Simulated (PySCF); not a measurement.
Core-level calculation, with input and output: BSiH$_{3}$SF$_{2}$

The run: core-level calculation of BSiH$_{3}$SF$_{2}$, SMILES FB(F)[SiH2]S. Method and program: delta-SCF UKS PBE, pcX-2 on the ionised atom, pcseg-1 elsewhere, spin-free X2C (PySCF 2.14.0).

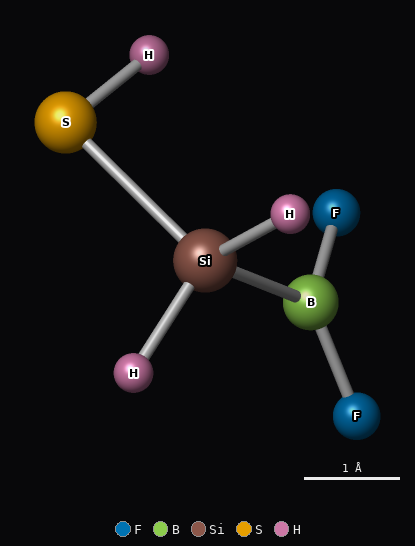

The structure (ball-and-stick view, seen at a tilt).

**Input file**
```
{"job": {"kind": "xps", "xc": "PBE"}, "charge": 0, "multiplicity": 1}
F      1.517547    -1.952508    -0.357643
B      1.110086    -0.754061     0.003537
F      2.043777     0.095087     0.391591
Si    -0.836558    -0.178513    -0.011975
S     -0.878699     1.897891    -0.577956
H     -1.446221    -0.434116     1.331656
H     -1.630172    -0.913330    -1.037515
H      0.176237     2.220268     0.203571
```

The first line tells a small driver script what to run in PySCF; the rest is the geometry in Å.

Run as:
```bash
OMP_NUM_THREADS=1 python <driver script> task.json out
```

**The program's output**
```
ground state, core basis on atom 0 (F), 124 functions
  cycle   1  E = -915.24006545  |g| = 6.17e-01
  cycle   2  E = -915.03715230  |g| = 1.28e+00
  cycle   3  E = -915.30488267  |g| = 8.28e-02
  cycle   4  E = -915.30602376  |g| = 5.37e-02
  cycle   5  E = -915.30650918  |g| = 1.41e-02
  cycle   6  E = -915.30654432  |g| = 4.37e-03
  cycle   7  E = -915.30655156  |g| = 1.08e-03
  cycle   8  E = -915.30655385  |g| = 2.54e-04
  E(ground) = -915.30596325 Eh
hole in F 1s of atom 0
  cycle   1  E = -888.95130994  |g| = 2.61e+00
  cycle   2  E = -887.20070693  |g| = 2.63e+00
[... 8 cycles left out ...]
  E(ion) = -889.85248279 Eh   <S^2> = 0.7540   hole on atom = 1.000   binding energy = 692.624 eV
ground state, core basis on atom 1 (B), 124 functions
[... 6 cycles left out ...]
  E(ground) = -915.25804768 Eh
hole in B 1s of atom 1
[... 26 cycles left out ...]
  E(ion) = -907.96141577 Eh   <S^2> = 0.9719   hole on atom = 1.000   binding energy = 198.551 eV
ground state, core basis on atom 3 (Si), 135 functions
[... 6 cycles left out ...]
  E(ground) = -915.32140258 Eh
hole in Si 1s of atom 3
[... 11 cycles left out ...]
  E(ion) = -847.56192492 Eh   <S^2> = 0.7515   hole on atom = 1.000   binding energy = 1843.829 eV
hole in Si 2p of atom 3
[... 10 cycles left out ...]
  E(ion) = -911.39066728 Eh   <S^2> = 0.7522   hole on atom = 1.002   binding energy = 106.961 eV
  2p3/2 = 106.705 eV   2p1/2 = 107.330 eV
ground state, core basis on atom 4 (S), 135 functions
[... 6 cycles left out ...]
  E(ground) = -915.39156456 Eh
hole in S 1s of atom 4
[... 11 cycles left out ...]
  E(ion) = -824.50056206 Eh   <S^2> = 0.7512   hole on atom = 1.000   binding energy = 2473.270 eV
hole in S 2p of atom 4
  cycle   1  E = -908.75308516  |g| = 1.53e+00
  cycle   2  E = -908.20418680  |g| = 1.56e+00
  cycle   3  E = -909.07304324  |g| = 4.21e-01
  cycle   4  E = -909.17107912  |g| = 1.76e-01
  cycle   5  E = -909.17667521  |g| = 1.13e-01
  cycle   6  E = -909.18189029  |g| = 1.99e-02
  cycle   7  E = -909.18204764  |g| = 8.72e-03
  cycle   8  E = -909.18207200  |g| = 2.98e-03
  cycle   9  E = -909.18207452  |g| = 5.96e-04
  cycle  10  E = -909.18207490  |g| = 1.19e-04
  E(ion) = -909.18198525 Eh   <S^2> = 0.7513   hole on atom = 1.001   binding energy = 168.971 eV
  2p3/2 = 168.691 eV   2p1/2 = 169.930 eV
```

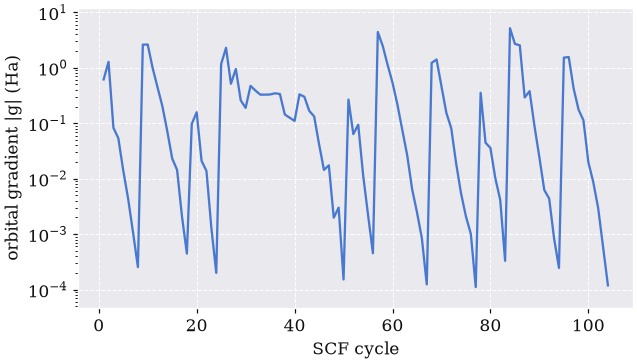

Convergence of the self-consistent field: orbital gradient |g| against the SCF cycle. All cycles printed in the log are drawn one after another.

**Summary**

| quantity | value |
| --- | --- |
| outcome | converged |
| hardware | 1 CPU thread, shared host |
| wall time | 16 s |
| peak memory | 0.49 GiB |

**Remarks**

The core-hole state is spin-contaminated.

Hardware: one thread of Arm Neoverse V1. The machine was shared with other jobs.
